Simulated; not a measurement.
# CaPd4: what a guessed cell relaxes into

The task: take a trial cell of CaPd4 to zero force and stress.

Computed with an electronic-structure code (DFT PBE, scalar-relativistic, plane waves, PAW, unless a step's input says otherwise).

2 further runs of the same task are left out: 1 that didn't finish, 1 set aside as unsound or not needed.

## Step 1: The starting structure

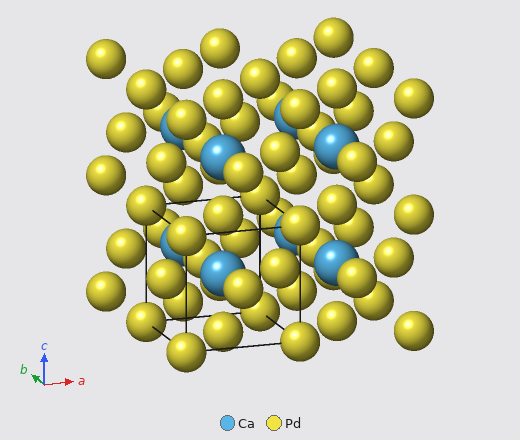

The starting structure, seen slightly off an axis (calcium blue, palladium yellow). 2×2×2 cells are drawn. Atoms on the faces are drawn again on the opposite ones.

Coordinates:

```cif
data_structure
_symmetry_space_group_name_H-M 'Pm-3m'
_symmetry_Int_Tables_number 221
_cell_length_a 4.6043
_cell_length_b 4.6043
_cell_length_c 4.6043
_cell_angle_alpha 90.000
_cell_angle_beta 90.000
_cell_angle_gamma 90.000
_cell_volume 97.61
loop_
_atom_site_label
_atom_site_type_symbol
_atom_site_symmetry_multiplicity
_atom_site_Wyckoff_symbol
_atom_site_fract_x
_atom_site_fract_y
_atom_site_fract_z
_atom_site_occupancy
Ca1 Ca 1 b 0.50000 0.50000 0.50000 1
Pd1 Pd 3 c 0.00000 0.50000 0.50000 1
Pd2 Pd 1 a 0.00000 0.00000 0.00000 1
```

Recipe of the guess: random cell by space group and Wyckoff sites (Pm-3m, No. 221). The dimensions are guesses.

## Step 2: A first look at the guess

input.yaml reads:

```yaml
crystal:
  lattice:
    - [4.60431709, 0.0, 0.0]
    - [0.0, 4.60431709, 0.0]
    - [0.0, 0.0, 4.60431709]
  atoms:
    - { symbol: Ca, position: [0.5, 0.5, 0.5] }
    - { symbol: Pd, position: [0.0, 0.5, 0.5] }
    - { symbol: Pd, position: [0.5, 0.0, 0.5] }
    - { symbol: Pd, position: [0.5, 0.5, 0.0] }
    - { symbol: Pd, position: [0.0, 0.0, 0.0] }
basis:
  ecutwfc: 420
kpoints:
  mp_grid: { grid: [4, 4, 4] }
hamiltonian:
  xc: pbe
scf:
  occupations: { method: gaussian, width: 0.1 }
  lower_state_search: "off"
output:
  forces: true
  stress: true
  eigenvalues: true
```

Launch:

```bash
dft run input.yaml --threads 1 --pin off --max-ram 2048MiB --backend cpu --events-out ev --progress --plain --runs-dir out
```

What it wrote, cut to the lines that bear on the results:

```text
[...]
SCF converged after 8 iterations
Free energy (F): -29703.487588 eV
[...]
E sigma→0 (E₀):  -29703.471565 eV
Entropy (-TS):   -0.032047 eV (-6.409 meV/atom)
Fermi energy:    12.757261 eV
[...]
--- Forces (eV/Å), atoms counted from 1 ---
  atom   1  Ca     0.00000000    -0.00000000    -0.00000000
  atom   2  Pd     0.00000000    -0.00000000     0.00000000
  atom   3  Pd     0.00000000    -0.00000000    -0.00000000
  atom   4  Pd     0.00000000    -0.00000000    -0.00000000
  atom   5  Pd     0.00000000     0.00000000     0.00000000
[...]
--- Stress (GPa, compression-positive) ---
        9.639466      -0.000000       0.000000
        0.000000       9.639466       0.000000
        0.000000       0.000000       9.639466
  P = ⅓ Tr σ = 9.6395 GPa (96.395 kbar)
--- Band table (eV; the first three rows and the last of 10) ---
[...]
```

Run time: 2.8 s. Hardware: 1 thread of Arm Neoverse V1, shared host; peak memory 0.34 GiB.

Read-out: pressure 9.6 GPa, largest force 0.00 eV/Å, gap on this mesh none (metal). A guess like this is first relaxed loosely on the coarse mesh.

[end of part 1 of 3]
